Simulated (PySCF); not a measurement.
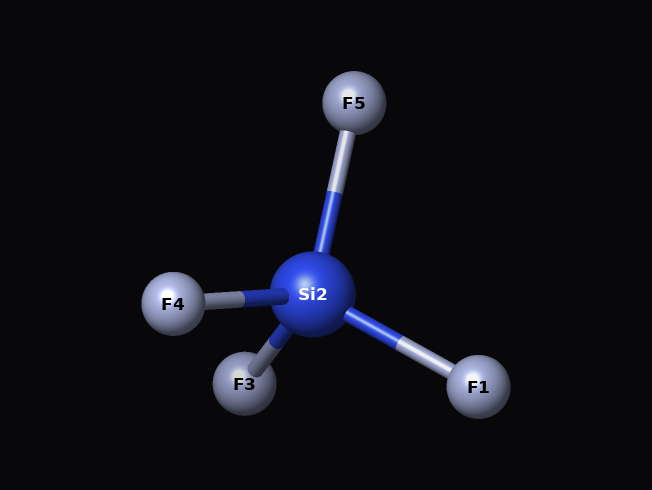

The computed structure is the end point of a GFN2-xTB optimisation. No frequency run is at hand to confirm it as a minimum. Properties computed with B3LYP/pcJ-1 indirect spin-spin coupling, non-relativistic, gas phase (PySCF 2.14.0). Isotopes: 19F, 29Si.

Give the spin–spin coupling constants of these pairs, with the number of bonds between them: F1/Si2, Si2/F3, Si2/F4, Si2/F5, F1/F3, F1/F4, F1/F5, F3/F5, F3/F4, F4/F5.

| pair | bonds apart | J (Hz) |
| --- | --- | --- |
| F1, Si2 | 1 | 367.9 |
| Si2, F3 | 1 | 368.2 |
| Si2, F4 | 1 | 368.1 |
| Si2, F5 | 1 | 368.0 |
| F1, F3 | 2 | −173.7 |
| F1, F4 | 2 | −173.5 |
| F1, F5 | 2 | −173.3 |
| F3, F5 | 2 | −173.9 |
| F3, F4 | 2 | −173.9 |
| F4, F5 | 2 | −173.7 |

Density functionals are unreliable for couplings to fluorine, so those rows may be far off.

The geometry is semi-empirical. Around Si such bond lengths and angles can be off by a tenth of an ångström or more and by several degrees, and values that hang on the shape move with them.

Run time: the B3LYP/pcJ-1 indirect spin-spin coupling run behind this (5 atoms in its input) took 6.9 s of wall time on one thread (processor not recorded).
